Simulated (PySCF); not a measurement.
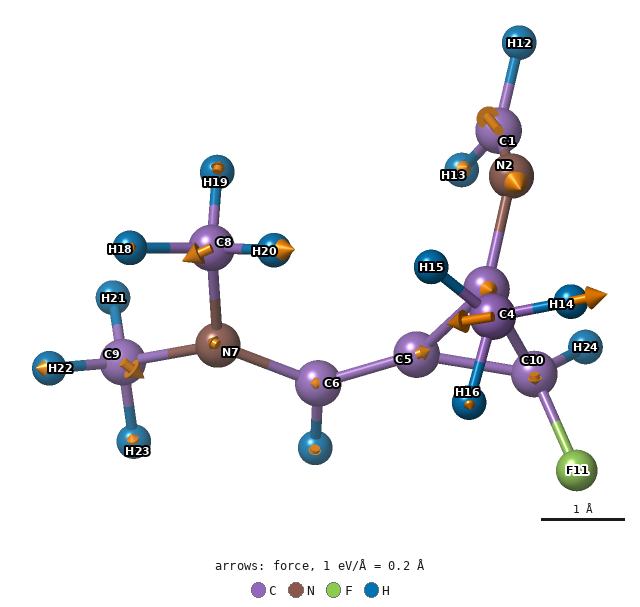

Starting geometry of C8H13FN2 with the computed forces as orange arrows. The picture is a ball-and-stick view, seen at a tilt.

The start comes from GFN2-xTB. Its atoms were then displaced at random by about 0.01 Å.

The calculation used PBE0-D3(BJ)/def2-SVP geometry optimisation, gas phase (PySCF). 

What follows when this structure is relaxed?

Answer. It isn't relaxed: the largest force vector, on a C atom, is 3.65 eV/Å. The final displacements have little in common with the starting forces (cosine between the two patterns 0.09). After 12 geometry steps the energy has fallen by 8.10 kcal/mol. The atom that moves furthest after the best rigid fit is an H atom (0.60 Å). Largest moves by element: H 0.60 Å, N 0.23 Å, C 0.17 Å, F 0.13 Å. Some distances before and after: C–H 1.038 → 1.101 Å, C–N 1.226 → 1.264 Å, C–H 1.143 → 1.108 Å, C–H 1.074 → 1.102 Å. Among the angles between lasting bonds that change: H–C–H 114.5° → 117.6°, N–C–H 126.1° → 123.2°, C–C–H 120.0° → 117.2°. Among other motions, torsion angles change about C–N by about 25°.

Time and hardware: the PBE0-D3(BJ)/def2-SVP geometry optimisation behind this (24 atoms in its input) took 1.9 min of wall time on 2 threads of AMD EPYC 9R45, with a peak memory of 1.4 GiB. The host was shared, so the time is rough.
